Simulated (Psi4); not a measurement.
## Run report: AlHBrO, energy and gradient calculation

System: AlHBrO, multiplicity 2.
Method: HF/6-31G*, UHF (Psi4 1.11).

The geometry comes from this level: PBE0-D4/def2-TZVP.

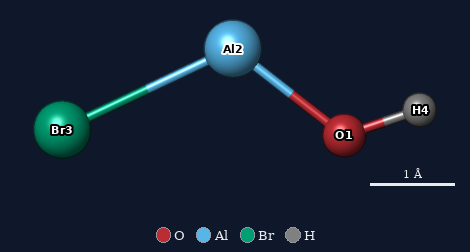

*The input geometry (ball-and-stick view, seen on its broad side; atoms are numbered from 1 in the order of the input). Sticks mark near contacts.*

### The input (run.py)
```python
import numpy as np
from ase.calculators.psi4 import Psi4
from ase.io import read

a = read('albrho.xyz')
calc = Psi4(atoms=a, method='scf', basis='6-31G*', memory='1600MB', num_threads=1, charge=0, multiplicity=2, label='calc', reference='uhf')
calc.psi4.set_options({'puream': True, 'e_convergence': 1e-09, 'd_convergence': 1e-08, 'scf_type': 'pk', 'maxiter': 200})
a.calc = calc

forces = a.get_forces()
print(f'energy: {a.get_potential_energy():.6f} eV')
print('forces / eV A^-1')
print(np.round(forces, 5))
```

### File albrho.xyz
```
4
AlBrHO
O     -0.417900     0.558200    -0.729100
Al    -0.100700    -0.215000     0.745000
Br     1.740900    -1.539700     0.836000
H     -1.166700     1.136400    -0.872200
```

Command:
```bash
python run.py
```

### Log
```
gradient() will perform analytic gradient computation.

   => Loading Basis Set <=

    Name: 6-31G*
    Role: ORBITAL
    Keyword: BASIS

         ---------------------------------------------------------
                                   SCF
                              UHF Reference
                        1 Threads,   1525 MiB Core
         ---------------------------------------------------------

  ==> Geometry <==

    Molecular point group: c1
    Full point group: C1

    Geometry (in Angstrom), charge = 0, multiplicity = 2:

       Center              X                  Y                   Z               Mass
    ------------   -----------------  -----------------  -----------------  -----------------
         O           -1.449707076738     1.512109245411    -1.327427860871    15.994914619570
         AL          -1.132507076738     0.738909245411     0.146672139129    26.981538530000
         BR           0.709092923262    -0.585790754589     0.237672139129    78.918337600000
         H           -2.198507076738     2.090309245411    -1.470527860871     1.007825032230

  Running in c1 symmetry.

  Rotational constants: A =      1.02893  B =      0.07856  C =      0.07299 [cm^-1]
  Rotational constants: A =  30846.57422  B =   2355.19976  C =   2188.13140 [MHz]
  Nuclear repulsion =  193.839924876928848

  Charge       = 0
  Multiplicity = 2
  Electrons    = 57
  Nalpha       = 29
  Nbeta        = 28

  ==> Algorithm <==

  SCF Algorithm Type is PK.
  DIIS enabled.
  MOM disabled.
  Fractional occupation disabled.
  Guess Type is SAD.
  Energy threshold   = 1.00e-09
  Density threshold  = 1.00e-08
  Integral threshold = 1.00e-12

  ==> Primary Basis <==

  Basis Set: 6-31G*
    Blend: 6-31G*
    Number of shells: 28
    Number of basis functions: 66
    Number of Cartesian functions: 71
    Spherical Harmonics?: true
    Max angular momentum: 2

  ==> Integral Setup <==

  Using in-core PK algorithm.
   Calculation information:
      Number of atoms:                   4
      Number of AO shells:              28
      Number of primitives:             89
      Number of atomic orbitals:        71
      Number of basis functions:        66

      Integral cutoff                 1.00e-12
      Number of threads:                 1

  Performing in-core PK
  Using 4890732 doubles for integral storage.
  We computed 67995 shell quartets total.
  Whereas there are 82621 unique shell quartets.

  ==> DiskJK: Disk-Based J/K Matrices <==

    J tasked:                  Yes
    K tasked:                  Yes
    wK tasked:                  No
    Memory [MiB]:             1144
    Schwarz Cutoff:          1E-12

  Minimum eigenvalue in the overlap matrix is 2.4756135928E-02.
  Reciprocal condition number of the overlap matrix is 6.6937835679E-03.
    Using symmetric orthogonalization.

  ==> Pre-Iterations <==

  SCF Guess: Superposition of Atomic Densities via on-the-fly atomic UHF (no occupation information).

   -------------------------
    Irrep   Nso     Nmo
   -------------------------
     A         66      66
   -------------------------
    Total      66      66
   -------------------------

  ==> Iterations <==

                        Total Energy        Delta E     RMS |[F,P]|

   @UHF iter SAD: -2887.05902939395310   -2.88706e+03   0.00000e+00
   @UHF iter   1: -2889.24057347996404   -2.18154e+00   1.85417e-02 DIIS/ADIIS
   @UHF iter   2: -2889.44830839918177   -2.07735e-01   1.05067e-02 DIIS/ADIIS
   @UHF iter   3: -2889.54047317563618   -9.21648e-02   9.02660e-04 DIIS/ADIIS
   @UHF iter   4: -2889.54222110771343   -1.74793e-03   3.02907e-04 DIIS/ADIIS
   @UHF iter   5: -2889.54258071150889   -3.59604e-04   6.59929e-05 DIIS
   @UHF iter   6: -2889.54262518017003   -4.44687e-05   1.97943e-05 DIIS
   @UHF iter   7: -2889.54262930647974   -4.12631e-06   6.41919e-06 DIIS
   @UHF iter   8: -2889.54262966995248   -3.63473e-07   3.01296e-06 DIIS
   @UHF iter   9: -2889.54262975742540   -8.74729e-08   1.27041e-06 DIIS
   @UHF iter  10: -2889.54262977346434   -1.60389e-08   3.78958e-07 DIIS
   @UHF iter  11: -2889.54262977477629   -1.31195e-09   1.53199e-07 DIIS
   @UHF iter  12: -2889.54262977501821   -2.41926e-10   4.78568e-08 DIIS
   @UHF iter  13: -2889.54262977504004   -2.18279e-11   1.48872e-08 DIIS
   @UHF iter  14: -2889.54262977504186   -1.81899e-12   5.23927e-09 DIIS
  Energy and wave function converged.

  ==> Post-Iterations <==

   @Spin Contamination Metric:   3.802198086E-03
   @S^2 Expected:                7.500000000E-01
   @S^2 Observed:                7.538021981E-01
   @S   Expected:                5.000000000E-01
   @S   Observed:                5.000000000E-01

    Orbital Energies [Eh]
    ---------------------

    Alpha Occupied:

       1A   -489.998272     2A    -65.177637     3A    -58.536229
       4A    -58.535084     5A    -58.535028     6A    -58.521807
       7A    -20.557076     8A     -9.837031     9A     -7.448022
      10A     -7.442461    11A     -7.442076    12A     -4.944803
      13A     -3.258772    14A     -3.255820    15A     -3.254220
      16A     -3.166360    17A     -3.164779    18A     -3.164215
      19A     -3.159796    20A     -3.159780    21A     -1.321833
      22A     -0.998917    23A     -0.697896    24A     -0.559390
      25A     -0.509993    26A     -0.508806    27A     -0.422214
      28A     -0.420649    29A     -0.328803

    Alpha Virtual:

      30A      0.045999    31A      0.104987    32A      0.136070
      33A      0.208795    34A      0.273006    35A      0.287159
      36A      0.327945    37A      0.406358    38A      0.444639
      39A      0.517563    40A      0.528581    41A      0.567923
      42A      0.591029    43A      0.602571    44A      0.668584
      45A      0.755589    46A      0.827627    47A      0.840476
      48A      0.928329    49A      0.970734    50A      1.028422
      51A      1.197141    52A      1.253110    53A      1.287400
      54A      1.325540    55A      1.513796    56A      1.737723
      57A      2.053013    58A      2.154269    59A      2.232158
      60A      2.753912    61A      2.789279    62A      5.324468
      63A      5.325013    64A      5.355330    65A      5.365707
      66A      5.523515

    Beta Occupied:

       1A   -489.997722     2A    -65.177285     3A    -58.535016
       4A    -58.534962     5A    -58.534667     6A    -58.516943
       7A    -20.553413     8A     -9.835859     9A     -7.444919
      10A     -7.442212    11A     -7.441378    12A     -4.935044
      13A     -3.251827    14A     -3.251144    15A     -3.246027
      16A     -3.165186    17A     -3.163840    18A     -3.163137
      19A     -3.159590    20A     -3.159562    21A     -1.310823
      22A     -0.988136    23A     -0.690976    24A     -0.528247
      25A     -0.509565    26A     -0.483374    27A     -0.419270
      28A     -0.415779

    Beta Virtual:

      29A      0.012958    30A      0.083248    31A      0.131802
      32A      0.148626    33A      0.253175    34A      0.282747
      35A      0.308592    36A      0.352012    37A      0.428020
      38A      0.464528    39A      0.520756    40A      0.533623
      41A      0.596089    42A      0.598494    43A      0.646125
      44A      0.692810    45A      0.776283    46A      0.830705
      47A      0.843894    48A      0.935098    49A      0.981194
      50A      1.044276    51A      1.203586    52A      1.254828
      53A      1.296591    54A      1.338877    55A      1.517595
      56A      1.742799    57A      2.054043    58A      2.160507
      59A      2.237560    60A      2.761750    61A      2.791173
      62A      5.325048    63A      5.325616    64A      5.357373
      65A      5.368040    66A      5.526026

    Final Occupation by Irrep:
              A
    DOCC [    28 ]
    SOCC [     1 ]
    NA   [    29 ]
    NB   [    28 ]

  @UHF Final Energy: -2889.54262977504186

   => Energetics <=

    Nuclear Repulsion Energy =            193.8399248769288477
    One-Electron Energy =               -4410.5814380642532342
    Two-Electron Energy =                1327.1988834122819298
    Total Energy =                      -2889.5426297750418598

  UHF NO Occupations:
  HONO-2 :   27  A 1.9996534
  HONO-1 :   28  A 1.9988515
  HONO-0 :   29  A 1.0000000
  LUNO+0 :   30  A 0.0011485
  LUNO+1 :   31  A 0.0003466
  LUNO+2 :   32  A 0.0003327
  LUNO+3 :   33  A 0.0000327

Computation Completed

Properties will be evaluated at   0.000000,   0.000000,   0.000000 [a0]

Properties computed using the SCF density matrix

 Multipole Moments:

 ------------------------------------------------------------------------------------
     Multipole            Electronic (a.u.)      Nuclear  (a.u.)        Total (a.u.)
 ------------------------------------------------------------------------------------

 L = 1.  Multiply by 2.5417464519 to convert [e a0] to [Debye]
 Dipole X            :          5.8239770           -6.9929379           -1.1689609
 Dipole Y            :         -5.5311781            6.2178169            0.6866388
 Dipole Z            :          3.8785202           -3.5237498            0.3547704
 Magnitude           :                                                    1.4013581

 ------------------------------------------------------------------------------------

	total time  =          2 seconds =       0.03 minutes

         ------------------------------------------------------------
                                   SCF GRAD
         ------------------------------------------------------------

  ==> Geometry <==

    Molecular point group: c1
    Full point group: C1

    Geometry (in Angstrom), charge = 0, multiplicity = 2:

       Center              X                  Y                   Z               Mass
    ------------   -----------------  -----------------  -----------------  -----------------
         O           -1.449707076738     1.512109245411    -1.327427860871    15.994914619570
         AL          -1.132507076738     0.738909245411     0.146672139129    26.981538530000
         BR           0.709092923262    -0.585790754589     0.237672139129    78.918337600000
         H           -2.198507076738     2.090309245411    -1.470527860871     1.007825032230

  Nuclear repulsion =  193.839924876928848

  ==> Basis Set <==

  Basis Set: 6-31G*
    Blend: 6-31G*
    Number of shells: 28
    Number of basis functions: 66
    Number of Cartesian functions: 71
    Spherical Harmonics?: true
    Max angular momentum: 2

  ==> DirectJKGrad: Integral-Direct SCF Gradients <==

    Gradient:                    1
    J tasked:                  Yes
    K tasked:                  Yes
    wK tasked:                  No
    Integrals threads:           1
    Schwarz Cutoff:          1E-12

  -Total Gradient:
     Atom            X                  Y                   Z
    ------   -----------------  -----------------  -----------------
       1        0.010308251583    -0.007755723673     0.001425702215
       2        0.001593204426    -0.001114333964    -0.000005696288
       3       -0.001845065010     0.001313681688    -0.000055580235
       4       -0.010056391078     0.007556375823    -0.001364425777

	total time  =          4 seconds =       0.07 minutes
```

### Standard output
```
energy: -78628.459933 eV
forces / eV A^-1
[[-5.3007e-01  3.9882e-01 -7.3310e-02]
 [-8.1930e-02  5.7300e-02  2.9000e-04]
 [ 9.4880e-02 -6.7550e-02  2.8600e-03]
 [ 5.1712e-01 -3.8856e-01  7.0160e-02]]
```

### Results in brief

```tsv
quantity	value
outcome	converged
total energy	−2889.542630 hartree
basis functions	66
largest force	0.667 eV/Å
⟨S²⟩	0.754
dipole moment	3.56 D
hardware	1 thread of Intel Xeon @ 2.50GHz (Skylake/Cascade Lake), 64 GiB of memory available, shared host
wall time	8.1 s
peak memory	0.28 GiB
```
